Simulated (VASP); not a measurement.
# Si₇Ge: zone-centre modes as displacements

Si₇Ge (space group P4̄3m, No. 215). Drawn are two of the zone-centre modes. The arrows give direction and relative size of each atom's displacement. Modes computed with LDA in VASP (4 × 4 × 4 k-points), at the computed lattice constants.

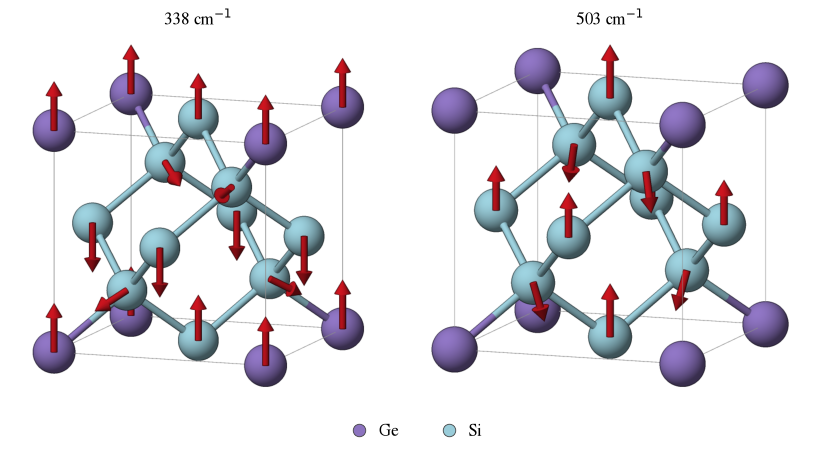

- The mode at 338 cm⁻¹ is threefold, so the motion can also point elsewhere; in it Si has 68 % of the kinetic energy.
- The mode at 503 cm⁻¹ is threefold, so the motion can also point elsewhere; in it Si has 99 % of the kinetic energy.

The structure was drawn up for calculations; no measured crystal of this kind stands behind it.

Measured cost: 80 s on 16 MPI ranks of AMD EPYC 7R43 (Zen 3), shared host (VASP, finite displacements, LDA, Si7Ge, 8 atoms, k-mesh 4×4×4, cutoff 500 eV).
